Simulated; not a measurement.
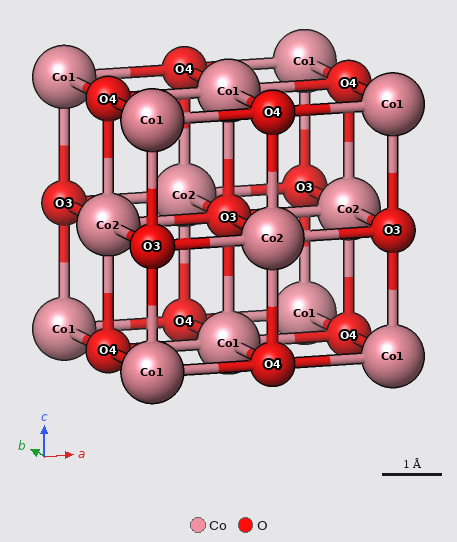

**Figure 1.** The input geometry (ball-and-stick view of the cell 2 times as large as that of the calculation, set on its symmetry axes, seen slightly off an axis; atoms are numbered from 1 in the order of the input).

CoO: geometry relaxation (part 1 of 3)

CoO (Fm-3m, 4 atoms in the cell), computed with DFT, PBE, plane waves, PAW, Ueff = 6.16 eV on Co d, spin-polarised.

The structure is a generated one, with these elements put on the sites of a known structure type; it need not be a known phase. Figures and captions count atoms from 1; the log counts them from 0 in places.

The input:
```yaml
crystal:
  lattice:
    - [2.17957038, 2.17957038, 0.0]
    - [-2.17957038, 2.17957038, 0.0]
    - [0.0, 0.0, 4.35914077]
  atoms:
    - { symbol: Co, position: [0.0, 0.0, 0.0], spin: 2.7 }
    - { symbol: Co, position: [0.5, 0.5, 0.5], spin: 2.7 }
    - { symbol: O, position: [0.0, 0.0, 0.5] }
    - { symbol: O, position: [0.5, 0.5, 0.0] }
kpoints:
  mp_grid: { grid: [5, 5, 3], shift: [0, 0, 0] }
magnetization:
  spin_polarized: true
scf:
  occupations: { method: fermi_dirac }
  initial_density: { chi_scale: 0.3 }
hamiltonian:
  pseudopotentials: { kind: paw }
  xc: pbe
  hubbard:
    sites: [{ species: Co, l: d, u_eff: 6.16 }]
    projectors: all-electron-ortho-atomic
basis:
  ecutwfc: 420
  xc_grid: 2
output:
  forces: true
  stress: true
  eigenvalues: true
relax:
  max_steps: 40
  cell: {}
```

Run on 1 thread of an x86-64 CPU, shared host.

Command:
```bash
dft run input.yaml --threads 1 --pin off --max-ram 2560MiB --backend cpu --events-out ev --progress --plain --runs-dir out
```

Log:
```
The last accepted step is kept in [file] (removed where the run ends without a failure and the disk answers)
Co: projections on atomic orbitals take those of the free atom [Ne] 3s2 3p6 3d7 4s2, of charge +0.00 (hamiltonian.pseudopotentials.projection_atoms); the dataset's partial waves leave at most 1.4e-6 of an orbital's norm unspanned inside its sphere
O: projections on atomic orbitals take those of the free atom [He] 2s2 2p4, of charge +0.00 (hamiltonian.pseudopotentials.projection_atoms); the dataset's partial waves leave at most 1.9e-8 of an orbital's norm unspanned inside its sphere
Engine: dft, x86_64-unknown-linux-gnu
Pseudopotentials: kind: paw
Pseudopotential: Co, paw, valence charge 17, recommended cutoff 420 eV (normal), Co.paw
Pseudopotential: O, paw, valence charge 6, recommended cutoff 420 eV (normal), O.paw
Functional definition: PBE
  parameter kappa = 0.804
  parameter beta = 0.06672455060314922
  exchange = pbe_x(kappa = kappa, mu = beta*pi^2/3)
  correlation = pbe_c(beta = beta)
Crystal: 4 atoms, lattice volume = 41.416 Å³
Basis set: ecut = 420 eV, 823 PW (Γ), exchange–correlation on 48×48×60 points (8 copies of the dense FFT grid, shifted against one another)
Bands: 31, of which v1, the nominal top of the filled ones, is band 23 counted from 1 (22 counted from 0)
Symmetry: 32 space group operations
Space group: Fm-3m (ITA 225), of the structure as read, at distance tolerance 3.5e-5 Å
Magnetic group: BNS 225.116 (UNI 1618), of the structure as read, at distance tolerance 3.5e-5 Å
k-points: 12 of 75
Non-local potential: Co, projectors of the file, l = 0: 3, l = 1: 2, l = 2: 3, l = 3: 1
Non-local potential: O, projectors of the file, l = 0: 2, l = 1: 2, l = 2: 1
PAW form: soft (Blöchl's): semilocal exchange-correlation on the pseudo side does not see the compensation charge
PAW one-centre angular grid: Co, 590 points (default); XC on 64 Gauss nodes
PAW one-centre angular grid: O, 110 points (default); XC on 64 Gauss nodes
Initial density: superposition of atomic densities (chi_scale 0.3, normalization cell, long waves kept (reshape's long-wave potential 0.00 eV rms))
Starting moments: Σ|m| = 5.4 μB on 2 of 4 sites
Initial wavefunctions: pseudopotential atomic-orbital guess
Functional: x = pbe(κ = 0.804, μ = 0.2195149727645171), c = pbe(β = 0.06672455060314922)
SCF iter   1: F=—  HF=-11456.129156 eV  |F-HF|=—  |Δ(HF+E_count)|=         —  Δρ=7.79e-1 (↑3.58e-1 ↓7.79e-1)  dr2=4.31e2  dr2_m=2.65e1  M=0.197 μB ∫|m|=0.232 μB  β_m=0.30  ethr=3.10e-3  ⟨swp⟩=5.2  Hψ=2774  notcnv=0
preconditioner: auto → Kerker (q_TF=auto, 2.776 Å⁻¹)  [metal: Δε(μ)=0.075 eV  Ē_g=16.668 eV  σ=0.100 eV  W_gap=0.18  n_scr=14 (ndim 8)  ℏωp=31.6 eV  f_vac=0.000  D(μ)=1.20/eV (n_scr^D=6)]
spin=Collinear: Kerker preconditioning applied to the charge; magnetization (m = ρ↑ − ρ↓) channel mixes plain (no charge-response kernel on spin).
SCF iter   2: F=—  HF=-11379.012648 eV  |F-HF|=—  |Δ(HF+E_count)|=    7.71e1  Δρ=1.37e-1 (↑1.04e-1 ↓1.37e-1)  dr2=2.62e1  dr2_m=4.35e-1  M=3.219 μB ∫|m|=3.219 μB  β_m=0.30  ethr=3.10e-3  ⟨swp⟩=4.0  Hψ=2272  notcnv=0  defer=28
SCF iter   3: F=—  HF=-11375.226703 eV  |F-HF|=—  |Δ(HF+E_count)|=    3.79e0  Δρ=1.98e-1 (↑9.51e-2 ↓1.98e-1)  dr2=5.51e0  dr2_m=4.99e0  M=5.964 μB ∫|m|=5.964 μB  β_m=1.00  ethr=3.10e-3  ⟨swp⟩=3.2  Hψ=1564  notcnv=0  defer=22
SCF iter   4: F=—  HF=-11376.253471 eV  |F-HF|=—  |Δ(HF+E_count)|=    1.03e0  Δρ=9.36e-2 (↑6.16e-2 ↓9.36e-2)  dr2=4.84e0  dr2_m=1.41e0  M=4.382 μB ∫|m|=4.398 μB  β_m=0.30  ethr=3.10e-3  ⟨swp⟩=2.9  Hψ=1722  notcnv=0  defer=21
SCF iter   5: F=—  HF=-11377.959849 eV  |F-HF|=—  |Δ(HF+E_count)|=    1.71e0  Δρ=7.40e-2 (↑3.19e-2 ↓7.40e-2)  dr2=2.54e0  dr2_m=5.66e-1  M=5.990 μB ∫|m|=6.001 μB  β_m=1.00  ethr=3.10e-3  ⟨swp⟩=3.0  Hψ=1632  notcnv=0  defer=28
SCF iter   6: F=—  HF=-11378.231594 eV  |F-HF|=—  |Δ(HF+E_count)|=   2.72e-1  Δρ=3.65e-2 (↑3.07e-2 ↓3.65e-2)  dr2=1.43e0  dr2_m=2.06e-2  M=5.984 μB ∫|m|=6.002 μB  β_m=1.00  ethr=3.10e-3  ⟨swp⟩=2.0  Hψ=1065  notcnv=0  defer=38
SCF iter   7: F=—  HF=-11378.652021 eV  |F-HF|=—  |Δ(HF+E_count)|=   4.20e-1  Δρ=3.34e-2 (↑2.31e-2 ↓3.34e-2)  dr2=6.80e-1  dr2_m=3.59e-2  M=5.951 μB ∫|m|=5.971 μB  β_m=0.30  ethr=3.10e-3  ⟨swp⟩=2.0  Hψ=828  notcnv=0  defer=38
Mixer restart at iter 7: flushing history
spin-set hold released at iteration 7 (site moments contracting): the magnetisation degrees of freedom join the quasi-Newton model from the next iteration; the mixer history was flushed
SCF iter   8: F=—  HF=-11379.075926 eV  |F-HF|=—  |Δ(HF+E_count)|=   4.24e-1  Δρ=2.55e-2 (↑1.33e-2 ↓2.55e-2)  dr2=3.17e-1  dr2_m=2.50e-2  M=5.961 μB ∫|m|=5.982 μB  β_m=0.65  ethr=1.48e-3  ⟨swp⟩=2.0  Hψ=1048  notcnv=0  defer=56
SCF iter   9: F=—  HF=-11379.523755 eV  |F-HF|=—  |Δ(HF+E_count)|=   4.48e-1  Δρ=1.06e-2 (↑2.97e-3 ↓1.06e-2)  dr2=7.35e-2  dr2_m=6.92e-3  M=5.999 μB ∫|m|=6.027 μB  β_m=0.59  ethr=6.90e-4  ⟨swp⟩=2.1  Hψ=1265  notcnv=0  defer=54
SCF iter  10: F=—  HF=-11379.505333 eV  |F-HF|=—  |Δ(HF+E_count)|=         —  Δρ=4.14e-3 (↑4.14e-3 ↓3.13e-3)  dr2=5.27e-3  dr2_m=1.07e-3  M=5.995 μB ∫|m|=6.020 μB  β_m=0.59  ethr=1.60e-4  ⟨swp⟩=2.4  Hψ=1438  notcnv=0  defer=53
Mixer restart at iter 10: flushing history
SCF iter  11: F=—  HF=-11379.509710 eV  |F-HF|=—  |Δ(HF+E_count)|=   4.38e-3  Δρ=1.54e-3 (↑1.54e-3 ↓1.45e-3)  dr2=1.11e-3  dr2_m=1.19e-4  M=5.994 μB ∫|m|=6.019 μB  β_m=0.80  ethr=1.15e-5  ⟨swp⟩=2.0  Hψ=1061  notcnv=0  defer=53
Mixer restart at iter 11: flushing history
SCF iter  12: F=—  HF=-11388.234673 eV  |F-HF|=—  |Δ(HF+E_count)|=         —  Δρ=1.34e-1 (↑1.93e-3 ↓1.34e-1)  dr2=1.50e0  dr2_m=1.72e0  M=6.000 μB ∫|m|=6.007 μB  β_m=1.00  ethr=2.41e-6  ⟨swp⟩=2.9  Hψ=1456  notcnv=0  defer=53
Mixer restart at iter 12: flushing history
SCF iter  13: F=—  HF=-11381.764724 eV  |F-HF|=—  |Δ(HF+E_count)|=    6.47e0  Δρ=1.21e-2 (↑8.62e-3 ↓1.21e-2)  dr2=9.88e-2  dr2_m=3.53e-3  M=6.000 μB ∫|m|=6.001 μB  β_m=0.80  ethr=1.09e-4  ⟨swp⟩=3.0  Hψ=1769  notcnv=0  defer=46
SCF iter  14: F=—  HF=-11381.751084 eV  |F-HF|=—  |Δ(HF+E_count)|=   1.36e-2  Δρ=5.52e-3 (↑5.52e-3 ↓5.11e-3)  dr2=2.60e-2  dr2_m=2.84e-4  M=6.000 μB ∫|m|=6.000 μB  β_m=0.82  ethr=1.09e-4  ⟨swp⟩=2.0  Hψ=1547  notcnv=0  defer=49
SCF iter  15: F=—  HF=-11381.748189 eV  |F-HF|=—  |Δ(HF+E_count)|=   2.90e-3  Δρ=3.84e-3 (↑3.19e-3 ↓3.84e-3)  dr2=1.29e-2  dr2_m=2.37e-4  M=6.000 μB ∫|m|=6.000 μB  β_m=0.74  ethr=5.65e-5  ⟨swp⟩=2.0  Hψ=1384  notcnv=0  defer=49
SCF iter  16: F=—  HF=-11381.744911 eV  |F-HF|=—  |Δ(HF+E_count)|=   3.28e-3  Δρ=6.41e-4 (↑5.43e-4 ↓6.41e-4)  dr2=3.77e-4  dr2_m=4.10e-6  M=6.000 μB ∫|m|=6.000 μB  β_m=0.87  ethr=2.80e-5  ⟨swp⟩=2.3  Hψ=1250  notcnv=0  defer=46
SCF iter  17: F=—  HF=-11381.745060 eV  |F-HF|=—  |Δ(HF+E_count)|=   1.49e-4  Δρ=1.72e-4 (↑1.19e-4 ↓1.72e-4)  dr2=2.32e-5  dr2_m=5.61e-7  M=6.000 μB ∫|m|=6.000 μB  β_m=0.94  ethr=8.20e-7  ⟨swp⟩=2.5  Hψ=1121  notcnv=0  defer=46
SCF iter  18: F=—  HF=-11381.745069 eV  |F-HF|=—  |Δ(HF+E_count)|=   8.84e-6  Δρ=8.56e-5 (↑8.56e-5 ↓6.18e-5)  dr2=4.76e-6  dr2_m=8.53e-8  M=6.000 μB ∫|m|=6.000 μB  β_m=0.82  ethr=5.05e-8  ⟨swp⟩=2.0  Hψ=1058  notcnv=0  defer=46
SCF iter  19: F=—  HF=-11381.745067 eV  |F-HF|=—  |Δ(HF+E_count)|=         —  Δρ=1.58e-5 (↑1.52e-5 ↓1.58e-5)  dr2=1.27e-7  dr2_m=4.67e-9  M=6.000 μB ∫|m|=6.000 μB  β_m=1.00  ethr=1.03e-8  ⟨swp⟩=2.0  Hψ=1143  notcnv=0  defer=46
Mixer restart at iter 19: flushing history
SCF iter  20: F=—  HF=-11376.316140 eV  |F-HF|=—  |Δ(HF+E_count)|=         —  Δρ=6.46e-2 (↑5.75e-6 ↓6.46e-2)  dr2=6.77e-1  dr2_m=3.96e-1  M=6.000 μB ∫|m|=6.010 μB  ethr=1.09e-4  ⟨swp⟩=1.6  Hψ=906  notcnv=0  defer=46
Mixer restart at iter 20: flushing history
SCF iter  21: F=—  HF=-11381.745067 eV  |F-HF|=—  |Δ(HF+E_count)|=         —  Δρ=1.91e-5 (↑1.66e-5 ↓1.91e-5)  dr2=1.66e-7  dr2_m=4.36e-9  M=6.000 μB ∫|m|=6.000 μB  β_m=0.82  ethr=2.76e-10  ⟨swp⟩=4.2  Hψ=2261  notcnv=0  defer=12
SCF iter  22: F=—  HF=-11381.745068 eV  |F-HF|=—  |Δ(HF+E_count)|=   1.56e-7  Δρ=5.34e-6 (↑4.15e-6 ↓5.34e-6)  dr2=1.77e-8  dr2_m=1.09e-9  M=6.000 μB ∫|m|=6.000 μB  β_m=0.91  ethr=2.76e-10  ⟨swp⟩=2.0  Hψ=1478  notcnv=0  defer=12
iter 23 did not close the SCF: its close was put off until two iterations running show no level that it waits for move by more than its bar (scf_convergence_deferred on its scf_iter line)
SCF iter  23: F=-11381.745068 eV  HF=-11381.745068 eV  |F-HF|=3.59e-8  |Δ(HF+E_count)|=   3.02e-8  Δρ=6.78e-6 (↑6.02e-6 ↓6.78e-6)  dr2=3.63e-8  dr2_m=2.47e-10  M=6.000 μB ∫|m|=6.000 μB  β_m=0.77  ethr=3.84e-11  ⟨swp⟩=5.1  Hψ=2597  notcnv=0
SCF iter  24: F=-11381.745068 eV  HF=-11381.745068 eV  |F-HF|=5.11e-10  |Δ(HF+E_count)|=   9.15e-9  Δρ=1.29e-6 (↑1.29e-6 ↓1.10e-6)  dr2=7.86e-10  dr2_m=9.75e-12  M=6.000 μB ∫|m|=6.000 μB  ethr=3.84e-11  ⟨swp⟩=1.5  Hψ=2130  notcnv=0
SCF 1 converged in 24 iterations: F = -11381.745068 eV  dr2 = 7.86e-10
  greatest PAW one-centre occupation: 1.004 electrons in one spin orbital (limit 2), on the Co atom at site 1 (counted from 0), in its partial waves of l = 1
relax step   1: F+E_penalty+E_count = -11381.74506765 eV  Δ(F+E_penalty+E_count) = +0.000e0 eV  max|allowed force component| = 1.499e-29 eV/Å  Δτ_max = 0.0000 Å  P = -1.108 GPa  Ω = 41.416 Å³  (24 SCF iters, dr2 threshold 1.00e-7 eV, accepted)
Crystal: 4 atoms, lattice volume = 41.240 Å³
Basis set: ecut = 420 eV, 807 PW (Γ), exchange–correlation on 48×48×60 points (8 copies of the dense FFT grid, shifted against one another)
Initial density: handed on by an earlier stage of this run
Starting moments: Σ|m| = 5.4 μB on 2 of 4 sites; this step starts from the density that it was given
Initial wavefunctions: those handed on with the density
iter 1 solved again at ethr=6.85e-6 eV; its pass at ethr=3.10e-3 eV (dr2=3.15e-3 eV) is discarded
SCF iter   1: F=—  HF=-11381.770830 eV  |F-HF|=—  |Δ(HF+E_count)|=         —  Δρ=3.10e-3 (↑1.34e-3 ↓3.10e-3)  dr2=3.19e-3  dr2_m=5.32e-4  M=6.000 μB ∫|m|=6.000 μB  β_m=0.30  ethr=6.85e-6  ⟨swp⟩=1.0  Hψ=3271  notcnv=0
preconditioner: auto → none  [insulator: Δε(μ)=1.662 eV  Ē_g=13.177 eV  σ=0.100 eV  W_gap=1.00  n_scr=14 (ndim 8)  ℏωp=31.7 eV  f_vac=0.000  D(μ)=0.00/eV (n_scr^D=0)  ε∞_Penn≈6.8]
SCF iter   2: F=—  HF=-11381.770557 eV  |F-HF|=—  |Δ(HF+E_count)|=   2.72e-4  Δρ=1.86e-3 (↑7.76e-4 ↓1.86e-3)  dr2=5.96e-4  dr2_m=2.63e-4  M=6.000 μB ∫|m|=6.000 μB  β_m=0.36  ethr=6.85e-6  ⟨swp⟩=2.0  Hψ=1018  notcnv=0
SCF iter   3: F=—  HF=-11381.770709 eV  |F-HF|=—  |Δ(HF+E_count)|=   1.51e-4  Δρ=1.15e-3 (↑3.62e-4 ↓1.15e-3)  dr2=1.95e-4  dr2_m=1.09e-4  M=6.000 μB ∫|m|=6.000 μB  β_m=0.53  ethr=1.29e-6  ⟨swp⟩=1.9  Hψ=860  notcnv=0
SCF iter   4: F=—  HF=-11381.770862 eV  |F-HF|=—  |Δ(HF+E_count)|=   1.53e-4  Δρ=1.62e-4 (↑1.06e-4 ↓1.62e-4)  dr2=1.26e-5  dr2_m=2.43e-6  M=6.000 μB ∫|m|=6.000 μB  β_m=0.49  ethr=4.25e-7  ⟨swp⟩=2.4  Hψ=1171  notcnv=0
SCF iter   5: F=—  HF=-11381.770864 eV  |F-HF|=—  |Δ(HF+E_count)|=   2.37e-6  Δρ=4.53e-5 (↑4.53e-5 ↓4.30e-5)  dr2=6.82e-7  dr2_m=3.67e-7  M=6.000 μB ∫|m|=6.000 μB  β_m=0.69  ethr=2.75e-8  ⟨swp⟩=2.0  Hψ=1107  notcnv=0
SCF iter   6: F=-11381.770865 eV  HF=-11381.770865 eV  |F-HF|=1.89e-10  |Δ(HF+E_count)|=   8.64e-7  Δρ=4.15e-6 (↑4.15e-6 ↓3.14e-6)  dr2=5.66e-9  dr2_m=1.90e-9  M=6.000 μB ∫|m|=6.000 μB  ethr=8.70e-10  ⟨swp⟩=5.0  Hψ=2873  notcnv=0
SCF 2 converged in 6 iterations: F = -11381.770865 eV  dr2 = 5.66e-9
relax step   2: F+E_penalty+E_count = -11381.77086487 eV  Δ(F+E_penalty+E_count) = -2.580e-2 eV  max|allowed force component| = 1.923e-29 eV/Å  Δτ_max = 0.0000 Å  P = -0.439 GPa  Ω = 41.240 Å³  energy of the carried Pulay correction = +6.333e-4 eV  (6 SCF iters, dr2 threshold 4.00e-7 eV, accepted)
[... from here on the SCF iterations and repeated set-up lines of each step are left out, up to the last step ...]
SCF 3 converged in 6 iterations: F = -11381.800693 eV  dr2 = 1.64e-8
relax step   3: F+E_penalty+E_count = -11381.80069321 eV  Δ(F+E_penalty+E_count) = -2.983e-2 eV  max|allowed force component| = 1.425e-29 eV/Å  Δτ_max = 0.0000 Å  P = -0.477 GPa  Ω = 41.383 Å³  energy of the carried Pulay correction = -4.293e-4 eV  (6 SCF iters, dr2 threshold 4.00e-7 eV, accepted)
SCF 4 converged in 5 iterations: F = -11381.801471 eV  dr2 = 2.44e-8
relax step   4: F+E_penalty+E_count = -11381.80147113 eV  Δ(F+E_penalty+E_count) = -7.779e-4 eV  max|allowed force component| = 2.871e-28 eV/Å  Δτ_max = 0.0000 Å  P = +0.094 GPa  Ω = 41.244 Å³  energy of the carried Pulay correction = +1.812e-4 eV  (5 SCF iters, dr2 threshold 4.00e-7 eV, accepted)
SCF 5 converged in 5 iterations: F = -11381.801387 eV  dr2 = 1.32e-9
relax step   5: F+E_penalty+E_count = -11381.80138681 eV  Δ(F+E_penalty+E_count) = +8.431e-5 eV  max|allowed force component| = 1.356e-29 eV/Å  Δτ_max = 0.0000 Å  P = +0.002 GPa  Ω = 41.266 Å³  energy of the carried Pulay correction = +8.973e-5 eV  (5 SCF iters, dr2 threshold 3.06e-8 eV, accepted)
SCF 6 converged in 8 iterations: F = -11381.803450 eV  dr2 = 1.06e-12
relax step   6: F+E_penalty+E_count = -11381.80344985 eV  Δ(F+E_penalty+E_count) = -2.063e-3 eV  max|allowed force component| = 1.805e-29 eV/Å  Δτ_max = 0.0000 Å  P = +0.128 GPa  Ω = 41.266 Å³  stress off target by 5.20e-1 GPa  SCF on the basis re-selected at this cell (its energy is not comparable with the rows above)  (8 SCF iters)
SCF 7 converged in 4 iterations: F = -11381.803413 eV  dr2 = 1.43e-7
```

The run behind this (4 atoms in its input) needed 2.1 min (wall time) on one thread (processor not recorded). The program was a development build.
